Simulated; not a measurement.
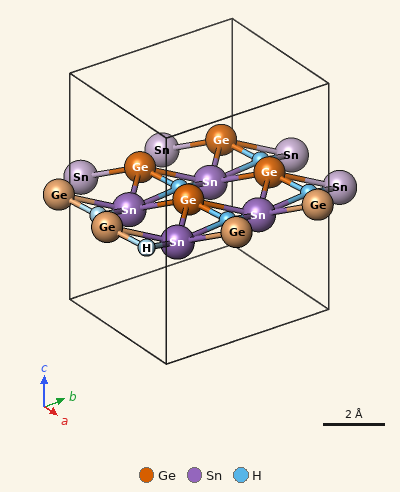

The structure as given in the input (ball-and-stick view of the 2 × 2 repeat of the cell, with the vacuum cut short, seen slightly off an axis; neighbours outside the cell are drawn fainter). An atom can appear more than once, as a periodic image. Near neighbours in the periodic cell (some may lie outside the picture): Ge has 1 H at 1.72 Å and 3 Sn at 2.62 Å; Sn has 3 Ge at 2.62 Å and 2 H at 2.24 Å; H has 1 Ge at 1.72 Å and 2 Sn at 2.24 Å.

## Run report: SnGeH, geometry relaxation (part 1 of 2)

The run: geometry relaxation of SnGeH (slab, 3 atoms in the cell). Method and program: DFT PBE+D3(BJ), scalar-relativistic, plane waves, PAW, PAW set soft_1, spin-polarised.

The input holds or restrains some coordinates. Forces given for the steps count only the free coordinates.

### Input
```yaml
crystal:
  lattice:
    - [4.3384064002, 0.0, 0.0]
    - [-2.1692032001, 3.7571701546, 0.0]
    - [0.0, 0.0, 16.2770937328]
  atoms:
    - { symbol: Ge, position: [0.3333333333, 0.6666666667, 0.2934856683] }
    - { symbol: Sn, position: [0.6666666667, 0.3333333333, 0.2457441154] }
    - { symbol: H, position: [0.7777777778, 0.8888888889, 0.2675633657], spin: 1.0 }
basis:
  ecutwfc: 420
kpoints:
  mp_grid: { grid: [6, 6, 1] }
hamiltonian:
  xc: pbe
  pseudopotentials: { kind: paw, paw: { folder: soft_1 } }
  dispersion: d3bj
scf:
  occupations: { method: gaussian, width: 0.05 }
output:
  forces: true
  eigenvalues: true
  populations: true
magnetization:
  spin_polarized: true
relax:
  adjacent_minimum: "off"
  f_tol: 0.025
  max_steps: 16
  constraints: [{ sites: [0, 1] }, { sites: [2], fix: xy }]
efield:
  axis: 3
  dipole_correction: true
  ramp_width: 0.04
```

Hardware: 1 thread of Arm Neoverse N1, 98 GiB of memory available, shared host.

Command:
```bash
dft run input.yaml --threads 1 --pin off --max-ram 3072MiB --backend cpu --events-out ev --progress --plain --runs-dir out
```

### Log
```
Engine: dft, aarch64-unknown-linux-gnu
Pseudopotentials: kind: paw
Pseudopotential: Ge, paw, valence charge 14, recommended cutoff 420 eV (normal), [file]
Pseudopotential: Sn, paw, valence charge 14, recommended cutoff 420 eV (normal), [file]
Pseudopotential: H, paw, valence charge 1, recommended cutoff 420 eV (normal), [file]
Functional definition: PBE
  parameter kappa = 0.804
  parameter beta = 0.06672455060314922
  exchange = pbe_x(kappa = kappa, mu = beta*pi^2/3)
  correlation = pbe_c(beta = beta)
Crystal: 3 atoms, lattice volume = 265.319 Å³
Basis set: ecut = 420 eV, 5185 PW (Γ), exchange–correlation on 60×60×240 points (8 copies of the dense FFT grid, shifted against one another)
Bands: 19, of which v1, the nominal top of the filled ones, is band 15 counted from 1 (14 counted from 0)
Symmetry: 2 space group operations
k-points: 13 of 36 (time reversal used)
Non-local potential: Ge, projectors of the file, l = 0: 2, l = 1: 2, l = 2: 3, l = 3: 1
Non-local potential: Sn, projectors of the file, l = 0: 2, l = 1: 2, l = 2: 2, l = 3: 1
Non-local potential: H, projectors of the file, l = 0: 2, l = 1: 1
PAW form: soft (Blöchl's): semilocal exchange-correlation on the pseudo side does not see the compensation charge
PAW one-centre angular grid: Ge, 590 points (default); XC on 64 Gauss nodes
PAW one-centre angular grid: Sn, 590 points (default); XC on 64 Gauss nodes
PAW one-centre angular grid: H, 110 points (default); XC on 64 Gauss nodes
Initial density: superposition of atomic densities (neutral atoms: chi_scale 0, normalization atom)
Starting moments: Σ|m| = 1 μB on 1 of 3 sites
Initial wavefunctions: pseudopotential atomic-orbital guess
Functional: x = pbe(κ = 0.804, μ = 0.2195149727645171), c = pbe(β = 0.06672455060314922)
SCF iter   1: F=—  HF=-10332.614015 eV  |F-HF|=—  |Δ(HF+E_count)|=         —  Δρ=1.28e-2 (↑6.22e-3 ↓1.28e-2)  dr2=9.19e-1  dr2_m=1.23e-1  M=0.531 μB ∫|m|=0.549 μB  β_m=0.30  ethr=3.10e-3  p=0.000 e·Å  D=1.05e-7 V/Å  ΔV_dip=-0.00 eV  dr2_dipole=2.23e-2  V_vac-E_F(+/−)=5.21/5.21 eV  ⟨swp⟩=8.0  Hψ=2955  notcnv=0
efield: sawtooth ramp at fractional position 0.7496 (placed from the atoms, in the widest stretch of the axis that holds none; the zero of the levels goes with the place), width 0.0400; the density the first Hamiltonian is built on has a dipole p = 0.000 e·Å; the dipole correction subtracts the counter field D = 1.05e-7 V/Å, which shifts the + side's vacuum level by -0.00 eV against the − side's; the planar-averaged density in the ramp window peaks in size at 1.1e-6 e/Å³
preconditioner: auto → Resta (q_TF=auto, 1.887 Å⁻¹)  ε∞=1.7  [insulator: Δε(μ)=0.087 eV  Ē_g=8.461 eV  σ=0.050 eV  W_gap=0.77  n_scr=38 (ndim 8)  ℏωp=6.8 eV  f_vac=0.685  D(μ)=1.66/eV (n_scr^D=4)  ε∞_Penn≈1.7  vacuum switching on, ρ_ref=5.2e-3 e/Å³]
spin=Collinear: Resta preconditioning applied to the charge; magnetization (m = ρ↑ − ρ↓) channel mixes plain (no charge-response kernel on spin).
SCF iter   2: F=—  HF=-10332.743428 eV  |F-HF|=—  |Δ(HF+E_count)|=   1.29e-1  Δρ=1.05e-2 (↑4.69e-3 ↓1.05e-2)  dr2=3.49e-1  dr2_m=1.01e-1  M=0.499 μB ∫|m|=0.507 μB  β_m=0.30  ethr=3.10e-3  p=-0.049 e·Å  D=-3.34e-2 V/Å  ΔV_dip=0.54 eV  dr2_dipole=1.43e-3  V_vac-E_F(+/−)=5.14/4.60 eV  ⟨swp⟩=2.7  Hψ=879  notcnv=0  defer=8  κ⁻¹=1.0e0(r=1)
SCF iter   3: F=—  HF=-10332.798806 eV  |F-HF|=—  |Δ(HF+E_count)|=   5.54e-2  Δρ=7.35e-3 (↑4.41e-3 ↓7.35e-3)  dr2=8.28e-2  dr2_m=7.29e-2  M=0.487 μB ∫|m|=0.493 μB  β_m=0.30  ethr=1.20e-3  p=-0.032 e·Å  D=-2.18e-2 V/Å  ΔV_dip=0.35 eV  dr2_dipole=1.52e-5  V_vac-E_F(+/−)=4.70/4.35 eV  ⟨swp⟩=2.7  Hψ=735  notcnv=0  defer=8  κ⁻¹=2.8e-1(r=2)
SCF iter   4: F=—  HF=-10332.856278 eV  |F-HF|=—  |Δ(HF+E_count)|=   5.75e-2  Δρ=5.12e-3 (↑5.12e-3 ↓4.54e-3)  dr2=7.69e-3  dr2_m=5.53e-2  M=0.398 μB ∫|m|=0.405 μB  β_m=0.30  ethr=2.86e-4  p=-0.029 e·Å  D=-1.99e-2 V/Å  ΔV_dip=0.32 eV  dr2_dipole=1.73e-7  V_vac-E_F(+/−)=4.32/4.00 eV  ⟨swp⟩=3.2  Hψ=816  notcnv=0  defer=9  κ⁻¹=6.1e-3(r=3)
SCF iter   5: F=—  HF=-10332.898269 eV  |F-HF|=—  |Δ(HF+E_count)|=   4.20e-2  Δρ=4.13e-3 (↑3.55e-3 ↓4.13e-3)  dr2=3.09e-3  dr2_m=3.53e-2  M=0.351 μB ∫|m|=0.357 μB  β_m=0.30  ethr=2.65e-5  p=-0.030 e·Å  D=-2.03e-2 V/Å  ΔV_dip=0.33 eV  dr2_dipole=8.57e-7  V_vac-E_F(+/−)=4.36/4.03 eV  ⟨swp⟩=2.5  Hψ=785  notcnv=0  defer=9  κ⁻¹=4.4e-3(r=4)
SCF iter   6: F=—  HF=-10332.925629 eV  |F-HF|=—  |Δ(HF+E_count)|=   2.74e-2  Δρ=3.17e-3 (↑3.01e-3 ↓3.17e-3)  dr2=4.75e-4  dr2_m=2.32e-2  M=0.331 μB ∫|m|=0.337 μB  β_m=0.30  ethr=1.07e-5  p=-0.029 e·Å  D=-1.97e-2 V/Å  ΔV_dip=0.32 eV  dr2_dipole=9.19e-7  V_vac-E_F(+/−)=4.28/3.96 eV  ⟨swp⟩=2.1  Hψ=692  notcnv=0  defer=8  κ⁻¹=1.4e-4(r=5)
SCF iter   7: F=—  HF=-10332.942819 eV  |F-HF|=—  |Δ(HF+E_count)|=   1.72e-2  Δρ=2.50e-3 (↑2.50e-3 ↓2.47e-3)  dr2=3.90e-5  dr2_m=1.50e-2  M=0.317 μB ∫|m|=0.322 μB  β_m=0.30  ethr=1.64e-6  p=-0.028 e·Å  D=-1.91e-2 V/Å  ΔV_dip=0.31 eV  dr2_dipole=6.08e-8  V_vac-E_F(+/−)=4.25/3.94 eV  ⟨swp⟩=4.0  Hψ=972  notcnv=0  defer=7  κ⁻¹=1.7e-5(r=6)
SCF iter   8: F=—  HF=-10332.953504 eV  |F-HF|=—  |Δ(HF+E_count)|=   1.07e-2  Δρ=2.03e-3 (↑2.00e-3 ↓2.03e-3)  dr2=4.40e-5  dr2_m=9.85e-3  M=0.298 μB ∫|m|=0.303 μB  β_m=1.09  ethr=5.39e-8  p=-0.028 e·Å  D=-1.91e-2 V/Å  ΔV_dip=0.31 eV  dr2_dipole=1.68e-7  V_vac-E_F(+/−)=4.25/3.93 eV  ⟨swp⟩=14.6  Hψ=3129  notcnv=0
Mixer restart at iter 8: flushing history
spin-set hold released at iteration 8 (site moments contracting): the magnetisation degrees of freedom join the quasi-Newton model from the next iteration; the mixer history was flushed
SCF iter   9: F=—  HF=-10332.970463 eV  |F-HF|=—  |Δ(HF+E_count)|=   1.70e-2  Δρ=6.76e-4 (↑6.01e-4 ↓6.76e-4)  dr2=4.22e-4  dr2_m=9.44e-4  M=0.241 μB ∫|m|=0.245 μB  β_m=1.20  ethr=1.34e-7  p=-0.028 e·Å  D=-1.90e-2 V/Å  ΔV_dip=0.31 eV  dr2_dipole=6.08e-9  V_vac-E_F(+/−)=4.25/3.94 eV  ⟨swp⟩=5.0  Hψ=1293  notcnv=0  defer=2  κ⁻¹=1.0e0(r=1)
density mixer auto → broyden: no gap read (density of states about μ 1.03 of a free-electron gas's, 38 screened modes)
SCF iter  10: F=—  HF=-10332.972619 eV  |F-HF|=—  |Δ(HF+E_count)|=   2.16e-3  Δρ=1.72e-4 (↑1.63e-4 ↓1.72e-4)  dr2=3.80e-4  dr2_m=1.82e-5  M=0.204 μB ∫|m|=0.207 μB  β_m=1.20  ethr=1.34e-7  p=-0.028 e·Å  D=-1.90e-2 V/Å  ΔV_dip=0.31 eV  dr2_dipole=1.57e-6  V_vac-E_F(+/−)=4.27/3.96 eV  ⟨swp⟩=3.7  Hψ=1056  notcnv=0  defer=3  κ⁻¹=2.6e-2(r=2)
SCF iter  11: F=—  HF=-10332.973268 eV  |F-HF|=—  |Δ(HF+E_count)|=   6.49e-4  Δρ=7.90e-5 (↑7.18e-5 ↓7.90e-5)  dr2=7.70e-5  dr2_m=6.73e-7  M=0.192 μB ∫|m|=0.194 μB  β_m=1.20  ethr=1.34e-7  p=-0.029 e·Å  D=-1.95e-2 V/Å  ΔV_dip=0.32 eV  dr2_dipole=1.26e-6  V_vac-E_F(+/−)=4.28/3.96 eV  ⟨swp⟩=2.9  Hψ=923  notcnv=0  defer=4  κ⁻¹=1.6e-2(r=3)
SCF iter  12: F=—  HF=-10332.973477 eV  |F-HF|=—  |Δ(HF+E_count)|=   2.09e-4  Δρ=3.93e-5 (↑3.93e-5 ↓3.90e-5)  dr2=1.19e-5  dr2_m=4.24e-7  M=0.191 μB ∫|m|=0.193 μB  β_m=1.20  ethr=5.39e-8  p=-0.028 e·Å  D=-1.93e-2 V/Å  ΔV_dip=0.31 eV  dr2_dipole=2.66e-10  V_vac-E_F(+/−)=4.28/3.97 eV  ⟨swp⟩=6.7  Hψ=2468  notcnv=0  κ⁻¹=3.9e-3(r=4)
SCF iter  13: F=—  HF=-10332.973523 eV  |F-HF|=—  |Δ(HF+E_count)|=   4.58e-5  Δρ=1.90e-5 (↑1.87e-5 ↓1.90e-5)  dr2=2.87e-6  dr2_m=4.47e-8  M=0.193 μB ∫|m|=0.196 μB  β_m=1.20  ethr=4.11e-8  p=-0.028 e·Å  D=-1.92e-2 V/Å  ΔV_dip=0.31 eV  dr2_dipole=2.42e-11  V_vac-E_F(+/−)=4.28/3.97 eV  ⟨swp⟩=6.6  Hψ=1904  notcnv=0  κ⁻¹=2.9e-4(r=5)
SCF iter  14: F=—  HF=-10332.973540 eV  |F-HF|=—  |Δ(HF+E_count)|=   1.78e-5  Δρ=5.82e-6 (↑5.82e-6 ↓5.13e-6)  dr2=1.65e-7  dr2_m=3.17e-8  M=0.195 μB ∫|m|=0.197 μB  β_m=1.20  ethr=9.91e-9  p=-0.028 e·Å  D=-1.92e-2 V/Å  ΔV_dip=0.31 eV  dr2_dipole=9.03e-14  V_vac-E_F(+/−)=4.28/3.97 eV  ⟨swp⟩=6.8  Hψ=1857  notcnv=0  κ⁻¹=1.5e-5(r=6)
SCF iter  15: F=-10332.973542 eV  HF=-10332.973542 eV  |F-HF|=5.44e-8  |Δ(HF+E_count)|=   1.09e-6  Δρ=2.33e-6 (↑2.05e-6 ↓2.33e-6)  dr2=3.86e-8  dr2_m=2.04e-9  M=0.194 μB ∫|m|=0.196 μB  ethr=5.68e-10  p=-0.028 e·Å  D=-1.92e-2 V/Å  ΔV_dip=0.31 eV  dr2_dipole=3.21e-10  V_vac-E_F(+/−)=4.28/3.97 eV  ⟨swp⟩=4.6  Hψ=1480  notcnv=0
SCF 1 converged in 15 iterations: F = -10332.973542 eV  dr2 = 3.86e-8
  greatest PAW one-centre occupation: 0.998 electrons in one spin orbital (limit 2), on the Ge atom at site 0 (counted from 0), in its partial waves of l = 2
relax step   1: F+E_penalty+E_count = -10332.97354159 eV  Δ(F+E_penalty+E_count) = +0.000e0 eV  max|allowed force component| = 5.951e-2 eV/Å  Δτ_max = 0.0000 Å  (15 SCF iters, dr2 threshold 1.56e-5 eV, accepted)
Initial density: handed on by an earlier stage of this run
Starting moments: Σ|m| = 1 μB on 1 of 3 sites; this step starts from the density that it was given
Initial wavefunctions: those handed on with the density
iter 1 solved again at ethr=6.47e-6 eV; its pass at ethr=3.10e-3 eV (dr2=1.88e-3 eV) is discarded
SCF iter   1: F=—  HF=-10332.968537 eV  |F-HF|=—  |Δ(HF+E_count)|=         —  Δρ=1.46e-3 (↑7.35e-4 ↓1.46e-3)  dr2=1.97e-3  dr2_m=2.77e-3  M=0.215 μB ∫|m|=0.219 μB  β_m=1.20  ethr=6.47e-6  p=-0.028 e·Å  D=-1.92e-2 V/Å  ΔV_dip=0.31 eV  dr2_dipole=8.96e-5  V_vac-E_F(+/−)=4.28/3.97 eV  ⟨swp⟩=1.9  Hψ=1786  notcnv=0  defer=4
efield: sawtooth ramp at fractional position 0.7496 (handed on by an earlier solve), width 0.0400; the density the first Hamiltonian is built on has a dipole p = -0.028 e·Å; the dipole correction subtracts the counter field D = -1.92e-2 V/Å, which shifts the + side's vacuum level by +0.31 eV against the − side's; the planar-averaged density in the ramp window peaks in size at 2.0e-7 e/Å³
preconditioner: auto → LDOS  [metal: Δε(μ)=0.034 eV  Ē_g=8.138 eV  σ=0.050 eV  W_gap=0.33  n_scr=38 (ndim 8)  ℏωp=6.8 eV  f_vac=0.705  D(μ)=2.68/eV (n_scr^D=6)]
spin=Collinear: LDOS preconditioning applied to the charge; magnetization (m = ρ↑ − ρ↓) channel mixes plain (no charge-response kernel on spin).
SCF iter   2: F=—  HF=-10332.976502 eV  |F-HF|=—  |Δ(HF+E_count)|=   7.97e-3  Δρ=3.46e-4 (↑3.23e-4 ↓3.46e-4)  dr2=1.11e-3  dr2_m=2.25e-5  M=0.226 μB ∫|m|=0.228 μB  β_m=0.31  ethr=6.47e-6  p=-0.028 e·Å  D=-1.89e-2 V/Å  ΔV_dip=0.31 eV  dr2_dipole=5.32e-5  V_vac-E_F(+/−)=4.28/3.97 eV  ⟨swp⟩=2.1  Hψ=719  notcnv=0  defer=4
density mixer auto → msr1: a metal under ldos (density of states about μ 1.03 of a free-electron gas's, 38 screened modes)
SCF iter   3: F=—  HF=-10332.976418 eV  |F-HF|=—  |Δ(HF+E_count)|=   8.46e-5  Δρ=2.75e-4 (↑2.75e-4 ↓2.00e-4)  dr2=5.58e-4  dr2_m=2.67e-5  M=0.227 μB ∫|m|=0.229 μB  β_m=0.66  ethr=3.81e-6  p=-0.027 e·Å  D=-1.87e-2 V/Å  ΔV_dip=0.30 eV  dr2_dipole=2.89e-5  V_vac-E_F(+/−)=4.27/3.97 eV  ⟨swp⟩=1.3  Hψ=510  notcnv=0  defer=4
SCF iter   4: F=—  HF=-10332.976436 eV  |F-HF|=—  |Δ(HF+E_count)|=   1.88e-5  Δρ=3.13e-5 (↑3.04e-5 ↓3.13e-5)  dr2=1.28e-5  dr2_m=1.32e-7  M=0.227 μB ∫|m|=0.229 μB  β_m=0.74  ethr=1.92e-6  p=-0.027 e·Å  D=-1.81e-2 V/Å  ΔV_dip=0.29 eV  dr2_dipole=4.60e-7  V_vac-E_F(+/−)=4.27/3.97 eV  ⟨swp⟩=2.0  Hψ=595  notcnv=0  defer=4
SCF iter   5: F=—  HF=-10332.976475 eV  |F-HF|=—  |Δ(HF+E_count)|=   3.86e-5  Δρ=1.25e-5 (↑1.25e-5 ↓1.25e-5)  dr2=2.26e-6  dr2_m=3.83e-8  M=0.227 μB ∫|m|=0.229 μB  β_m=0.75  ethr=4.42e-8  p=-0.027 e·Å  D=-1.81e-2 V/Å  ΔV_dip=0.30 eV  dr2_dipole=1.06e-7  V_vac-E_F(+/−)=4.27/3.97 eV  ⟨swp⟩=2.0  Hψ=628  notcnv=0  defer=4
iter 6 did not close the SCF: its close was put off for a magnetic moment that had not settled (scf_convergence_deferred on its scf_iter line)
SCF iter   6: F=-10332.976477 eV  HF=-10332.976476 eV  |F-HF|=4.80e-7  |Δ(HF+E_count)|=   1.14e-6  Δρ=3.57e-6 (↑2.78e-6 ↓3.57e-6)  dr2=7.22e-8  dr2_m=7.51e-9  M=0.227 μB ∫|m|=0.228 μB  β_m=0.77  ethr=3.45e-10  p=-0.027 e·Å  D=-1.81e-2 V/Å  ΔV_dip=0.30 eV  dr2_dipole=2.04e-10  V_vac-E_F(+/−)=4.27/3.97 eV  ⟨swp⟩=7.3  Hψ=2547  notcnv=0
iter 7 did not close the SCF: its close was put off for a magnetic moment that had not settled (scf_convergence_deferred on its scf_iter line)
SCF iter   7: F=-10332.976477 eV  HF=-10332.976477 eV  |F-HF|=1.02e-7  |Δ(HF+E_count)|=   4.18e-7  Δρ=1.87e-6 (↑1.35e-6 ↓1.87e-6)  dr2=1.25e-8  dr2_m=3.26e-9  M=0.226 μB ∫|m|=0.228 μB  β_m=0.83  ethr=2.49e-10  p=-0.027 e·Å  D=-1.81e-2 V/Å  ΔV_dip=0.30 eV  dr2_dipole=1.85e-11  V_vac-E_F(+/−)=4.27/3.97 eV  ⟨swp⟩=4.5  Hψ=2063  notcnv=0
iter 8 did not close the SCF: its close was put off for a magnetic moment that had not settled (scf_convergence_deferred on its scf_iter line)
SCF iter   8: F=-10332.976477 eV  HF=-10332.976477 eV  |F-HF|=6.90e-9  |Δ(HF+E_count)|=   1.03e-7  Δρ=9.22e-7 (↑6.63e-7 ↓9.22e-7)  dr2=2.94e-9  dr2_m=9.97e-10  M=0.226 μB ∫|m|=0.228 μB  β_m=0.84  ethr=4.31e-11  p=-0.027 e·Å  D=-1.82e-2 V/Å  ΔV_dip=0.30 eV  dr2_dipole=1.30e-10  V_vac-E_F(+/−)=4.27/3.97 eV  ⟨swp⟩=3.5  Hψ=1879  notcnv=0
iter 9 did not close the SCF: its close was put off for a magnetic moment that had not settled (scf_convergence_deferred on its scf_iter line)
SCF iter   9: F=-10332.976477 eV  HF=-10332.976477 eV  |F-HF|=4.39e-9  |Δ(HF+E_count)|=   5.19e-9  Δρ=4.16e-7 (↑3.05e-7 ↓4.16e-7)  dr2=7.43e-10  dr2_m=2.09e-10  M=0.226 μB ∫|m|=0.228 μB  β_m=0.88  ethr=1.01e-11  p=-0.027 e·Å  D=-1.82e-2 V/Å  ΔV_dip=0.30 eV  dr2_dipole=1.30e-11  V_vac-E_F(+/−)=4.27/3.97 eV  ⟨swp⟩=2.0  Hψ=1578  notcnv=0
SCF iter  10: F=-10332.976477 eV  HF=-10332.976477 eV  |F-HF|=1.58e-9  |Δ(HF+E_count)|=   3.50e-9  Δρ=1.92e-7 (↑1.30e-7 ↓1.92e-7)  dr2=1.59e-10  dr2_m=2.79e-11  M=0.226 μB ∫|m|=0.228 μB  ethr=2.56e-12  p=-0.027 e·Å  D=-1.82e-2 V/Å  ΔV_dip=0.30 eV  dr2_dipole=2.56e-13  V_vac-E_F(+/−)=4.27/3.97 eV  ⟨swp⟩=1.1  Hψ=1492  notcnv=0
SCF 2 converged in 10 iterations: F = -10332.976477 eV  dr2 = 1.59e-10
[... from here on the iterations of each SCF are left out, up to the last one ...]
relax step   2: F+E_penalty+E_count = -10332.97647668 eV  Δ(F+E_penalty+E_count) = -2.935e-3 eV  max|allowed force component| = 7.357e-2 eV/Å  Δτ_max = 0.0440 Å  (10 SCF iters, accepted)
efield: sawtooth ramp at fractional position 0.7496 (handed on by an earlier solve), width 0.0400; the density the first Hamiltonian is built on has a dipole p = -0.027 e·Å; the dipole correction subtracts the counter field D = -1.82e-2 V/Å, which shifts the + side's vacuum level by +0.30 eV against the − side's; the planar-averaged density in the ramp window peaks in size at 2.0e-6 e/Å³
preconditioner: auto → LDOS  [metal: Δε(μ)=0.020 eV  Ē_g=8.089 eV  σ=0.050 eV  W_gap=0.22  n_scr=38 (ndim 8)  ℏωp=6.8 eV  f_vac=0.705  D(μ)=3.83/eV (n_scr^D=8)]
spin=Collinear: LDOS preconditioning applied to the charge; magnetization (m = ρ↑ − ρ↓) channel mixes plain (no charge-response kernel on spin).
density mixer auto → msr1: a metal under ldos (density of states about μ 1.05 of a free-electron gas's, 38 screened modes)
SCF 3 converged in 12 iterations: F = -10332.994387 eV  dr2 = 2.23e-10
relax step   3: F+E_penalty+E_count = -10332.99438733 eV  Δ(F+E_penalty+E_count) = -1.791e-2 eV  max|allowed force component| = 1.161e-1 eV/Å  Δτ_max = 0.1950 Å  (12 SCF iters, accepted)
efield: sawtooth ramp at fractional position 0.7496 (handed on by an earlier solve), width 0.0400; the density the first Hamiltonian is built on has a dipole p = -0.020 e·Å; the dipole correction subtracts the counter field D = -1.38e-2 V/Å, which shifts the + side's vacuum level by +0.22 eV against the − side's; the planar-averaged density in the ramp window peaks in size at 2.3e-6 e/Å³
preconditioner: auto → Resta (q_TF=auto, 1.887 Å⁻¹)  ε∞=1.7  [insulator: Δε(μ)=0.121 eV  Ē_g=8.085 eV  σ=0.050 eV  W_gap=0.56  n_scr=38 (ndim 8)  ℏωp=6.8 eV  f_vac=0.704  D(μ)=3.96/eV (n_scr^D=8)  ε∞_Penn≈1.7  vacuum switching on, ρ_ref=4.7e-3 e/Å³]
spin=Collinear: Resta preconditioning applied to the charge; magnetization (m = ρ↑ − ρ↓) channel mixes plain (no charge-response kernel on spin).
density mixer auto → broyden: gapped, with many states about μ (density of states about μ 1.08 of a free-electron gas's, 38 screened modes)
SCF 4 converged in 9 iterations: F = -10333.026698 eV  dr2 = 1.60e-7
```
